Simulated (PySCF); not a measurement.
# N2: one change and its effect

System: N2.
Method of run 1: TDDFT HF/def2-SVPD, vertical, gas phase, core orbitals frozen in the response (PySCF 2.14.0).

The geometry comes from this level: PBE0-D3(BJ)/def2-SVP. Text and figures count atoms from 1; the logs count them from 0 in places.

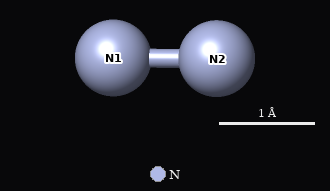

Figure 1. The structure (ball-and-stick view, seen on its broad side; atoms are numbered from 1 in the order of the input). Bond lengths as drawn: N–N 1.10 Å.

The input, run 1:
```
{"job": {"kind": "uv", "xc": "HF", "basis": "def2-SVPD", "ip": true}, "charge": 0, "multiplicity": 1}
N      0.548888     0.000000     0.000000
N     -0.548888    -0.000000    -0.000000
```

The first line tells a small driver script what to run in PySCF; the rest is the geometry in Å.

Hardware: 1 CPU thread, shared host.

Output (run 1):
```
final grid: 21984 points
cycle   1  E = -108.8348074615  dE =  3.959e-02  |g| = 2.879e-01  |ddm| = 1.740e+00
cycle   2  E = -108.8545908363  dE = -1.978e-02  |g| = 7.228e-02  |ddm| = 2.880e-01
cycle   3  E = -108.8558822296  dE = -1.291e-03  |g| = 1.478e-02  |ddm| = 8.335e-02
cycle   4  E = -108.8559684236  dE = -8.619e-05  |g| = 1.064e-03  |ddm| = 4.534e-02
cycle   5  E = -108.8559688058  dE = -3.823e-07  |g| = 1.498e-04  |ddm| = 3.022e-03
cycle   6  E = -108.8559688168  dE = -1.095e-08  |g| = 2.580e-05  |ddm| = 2.701e-04
cycle   7  E = -108.8559688171  dE = -3.624e-10  |g| = 2.190e-06  |ddm| = 9.177e-05
converged SCF energy = -108.8559688171

Static polarisability (au): isotropic 10.902, principal 9.065 9.065 14.576

Singlet excitations
state   eV       nm        f      main configurations
  1   7.9657    155.6   0.00000   H->L 0.46, H-1->L+1 0.46
  2   8.8355    140.3   0.00000   H-1->L+1 0.30, H->L 0.30, H->L+1 0.18
  3   8.8355    140.3   0.00000   H-1->L 0.30, H->L+1 0.30, H-1->L+1 0.18
  4   9.8277    126.2   0.00000   H-2->L 0.94
  5   9.8277    126.2   0.00000   H-2->L+1 0.94
  6  14.7076     84.3   0.91135   H-1->L 0.40, H->L+1 0.40, H-3->L+2 0.09
  7  15.0524     82.4   0.10099   H-3->L+1 0.93
  8  15.0524     82.4   0.10099   H-3->L 0.93
  9  15.2476     81.3   0.16401   H-1->L+2 0.97
 10  15.2476     81.3   0.16401   H->L+2 0.97

Triplet excitations (Tamm-Dancoff, eV): 6.2495 7.3588 7.3588 8.0383
Vertical ionisation energy (delta-SCF) = 15.4755 eV
```

For run 2 the input was changed thus:
```diff
-"xc": "HF"
+"xc": "PBE"
```

What does this change do to the results?

The total energies belong to different methods, so their difference says nothing on which is more stable or more accurate. The HOMO goes from −16.84 to −10.21 eV. The LUMO goes from 4.23 to −1.87 eV. The lowest excitation goes from 7.97 to 9.20 eV. The strongest computed line goes from 14.71 to 14.19 eV (the strongest in each run, whichever transition that is). The method changes from HF to PBE. Exact exchange removes part of the self-interaction error of semilocal functionals, which pushes filled and empty levels apart. The SCF takes 9 iterations against 7.

Output (run 2):
```
coarse grid: 2128 points
cycle   1  E = -109.3146112839  dE =  1.538e-01  |g| = 6.148e-02  |ddm| = 1.807e+00
cycle   2  E = -109.3153956613  dE = -7.844e-04  |g| = 1.508e-02  |ddm| = 2.445e-01
cycle   3  E = -109.3154385592  dE = -4.290e-05  |g| = 7.470e-03  |ddm| = 3.889e-02
cycle   4  E = -109.3154515960  dE = -1.304e-05  |g| = 5.984e-04  |ddm| = 7.355e-03
cycle   5  E = -109.3154516845  dE = -8.841e-08  |g| = 2.627e-05  |ddm| = 1.239e-03
final grid: 21984 points
cycle   6  E = -109.3260312276  dE = -2.591e-06  |g| = 2.967e-03  |ddm| = 7.511e-03
cycle   7  E = -109.3260319608  dE = -7.332e-07  |g| = 2.435e-03  |ddm| = 5.772e-03
cycle   8  E = -109.3260334811  dE = -1.520e-06  |g| = 3.071e-06  |ddm| = 2.587e-03
cycle   9  E = -109.3260334811  dE = -2.188e-12  |g| = 9.134e-07  |ddm| = 1.470e-05
converged SCF energy = -109.3260334811

Static polarisability (au): isotropic 11.101, principal 9.306 9.306 14.690

Singlet excitations
state   eV       nm        f      main configurations
  1   9.1970    134.8   0.00000   H->L 0.99
  2   9.1970    134.8   0.00000   H->L+1 0.99
  3   9.7581    127.1   0.00000   H-2->L+1 0.35, H-1->L 0.35, H-1->L+1 0.14
  4  10.1968    121.6   0.00000   H-1->L 0.42, H-2->L+1 0.42, H-2->L 0.08
  5  10.1969    121.6   0.00000   H-2->L 0.42, H-1->L+1 0.42, H-2->L+1 0.08
  6  13.1750     94.1   0.13383   H-3->L+1 0.96
  7  13.1750     94.1   0.13383   H-3->L 0.96
  8  13.3947     92.6   0.00000   H->L+2 0.98
  9  14.1922     87.4   0.70630   H->L+3 0.72
 10  14.3511     86.4   0.07939   H-1->L+2 0.99

Triplet excitations (Tamm-Dancoff, eV): 7.5030 7.5030 7.8583 8.5140
Vertical ionisation energy (delta-SCF) = 15.4188 eV
Vertical electron affinity (delta-SCF) = -2.7603 eV
```

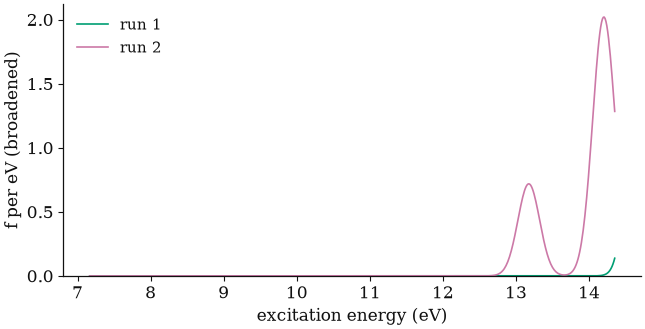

Figure 2. Absorption of the two runs from their computed states, each broadened by a Gaussian of 0.35 eV full width; the range ends where the shorter list of states ends.

The two runs side by side:

```tsv
quantity	run 1	run 2
outcome	converged	converged
total energy (hartree)	−108.855969	−109.326033
HOMO (eV)	−16.84	−10.21
LUMO (eV)	4.23	−1.87
dipole moment (D)	0.00	0.00
lowest excitation (eV)	7.97	9.20
SCF iterations	7	9
strongest computed line (eV)	14.71	14.19
basis functions	40	40
```

Wall time of the runs with 2 atoms in the input: TDDFT HF/def2-SVPD, 0.3 s; TDDFT PBE/def2-SVPD, 2 s. They ran on one thread (processor not recorded). Each time covers all that its run computed.
